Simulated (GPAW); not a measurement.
# Na/Pd(110): dipole along the normal against field, fitted and tested on a withheld row

System: Na/Pd(110), 5 Pd and 1 Na in the cell. Cell as run: a = 3.890, b = 2.751, c = 26.704 Å, angles 90.0, 90.0, 90.0°, 6 atoms. From the study “Na/Pd(110) in an electric field”.

Method: GPAW, PAW setups; slab in vacuum, relaxation; induced dipole against applied field (GPAW 26.7.0). Settings shared by all rows: cutoff 400 eV. The in-plane lattice was kept as typed, which isn't the functional's own and leaves some strain; spin-orbit coupling and temperature are left out.

The table, with one value held back:

```csv
field (V/Å),dipole along the normal (e·Å)
-0.2,-0.0417
-0.1,0.0302
-0.05,0.0660
0,0.1017
0.05,0.1373
0.1,0.1727
0.2,0.2437
0.3,?
```

Fit the rows given and predict the dipole along the normal at field = 0.3 V/Å.

**Law.** In a weak field the induced dipole is proportional to the field, so the points should lie on a straight line whose intercept is the permanent dipole. In symbols, p = c0 + c1 F, with dipole along the normal in e·Å.

**Fit.** Least squares on 7 rows: the means are -3.9651e-18 for F and 0.101414 for the value; the sums about the means are Sxx = 0.105 and Sxy = 0.074895. So c1 = Sxy/Sxx = 0.713286 and c0 = 0.101414 − c1 × (-3.9651e-18) = 0.101414.

```csv
field (V/Å),computed,fit,computed − fit
-0.2,-0.0417,-0.04124,-0.00046
-0.1,0.0302,0.03009,0.00011
-0.05,0.0660,0.06575,0.00025
0,0.1017,0.10141,0.00029
0.05,0.1373,0.13708,0.00022
0.1,0.1727,0.17274,-0.00004
0.2,0.2437,0.24407,-0.00037
```

The slope, 0.713 e Å²/V, is the response of the cell; times 14.40 eV Å it is a polarisability volume α of 10.3 Å³. Over the cell's area of 10.7 Å², 4πα/A = 12.1 Å, which in a slab model is d (1 − 1/ε).

**Prediction.** At field = 0.3 V/Å the law predicts 0.31540 e·Å. The computed value is 0.3143 e·Å, 0.00110 below the prediction (0.3 % of it). The row lies beyond the fitted rows, so this is an extrapolation. The miss is 3.9 times the rms residual of the fit, 0.00028.

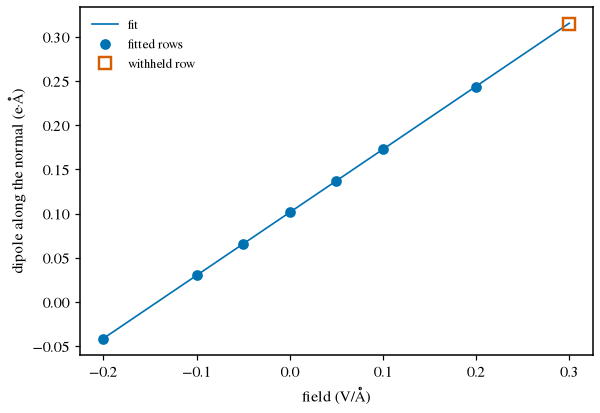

The rows, the fitted law and the withheld row.

Measured cost of this study's runs, whether or not they are used above (GPAW, whole script, PBE, NaPd5, 6 atoms, k-mesh 8×11, cutoff 400 eV): 8 runs, 9.7 to 12 min each, on 1 thread of Arm Neoverse V2, shared host.

[Logs are printed without paths, hosts, clocks, repeated set-up lines and the standing remarks that a program may print on its own settings, such as how far it seeks lower states.]

[Hosts, paths, dates, database ids (printed as entryN), source tags and the programs' standing remarks are cut or masked in the printed files.]
